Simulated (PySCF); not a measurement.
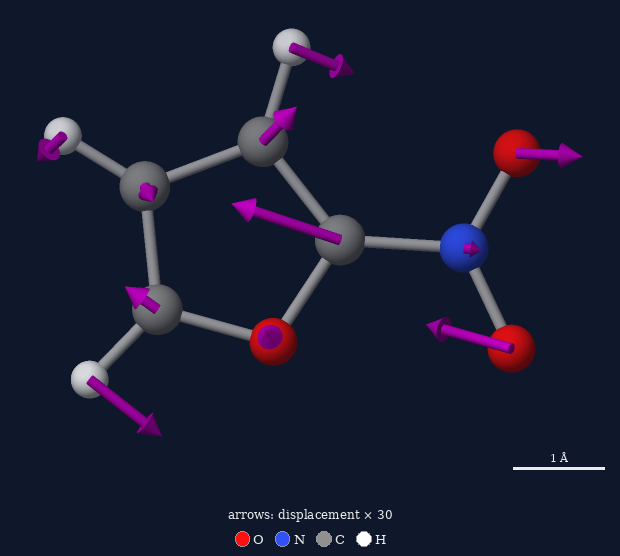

A relaxation of C₄H₃NO₃. The starting structure is drawn; purple arrows show the displacements, magnified 30 times. The two geometries are superimposed by the best rigid fit.

A ball-and-stick model, seen face on.

The start comes from GFN2-xTB. Its atoms were then displaced at random by about 0.01 Å.

The calculation used PBE0-D3(BJ)/def2-TZVP geometry optimisation, gas phase in PySCF 2.14.0, density-fitted response routines. 

Q: What did the optimiser do to the structure, and how much energy did it gain?

A: A C atom moves most after the best rigid fit: 0.044 Å. By element the largest moves are C 0.044 Å, O 0.039 Å, H 0.034 Å, N 0.006 Å. Near-neighbour distances that change, for instance: C–N 1.377 → 1.425 Å, C–C 1.390 → 1.357 Å, N–O 1.237 → 1.211 Å, C–H 1.094 → 1.077 Å. Bond angles that change, for instance: C–C–O 108.7° → 112.0°, C–C–H 130.1° → 133.3°, O–C–H 118.5° → 115.8°. Over 11 geometry steps the energy falls by 0.118 eV.

The PBE0-D3(BJ)/def2-TZVP geometry optimisation behind this (11 atoms in its input) needed 6.1 min of wall time on one thread of Arm Neoverse V1, with a peak memory of 1.3 GiB. The host was shared with other jobs.
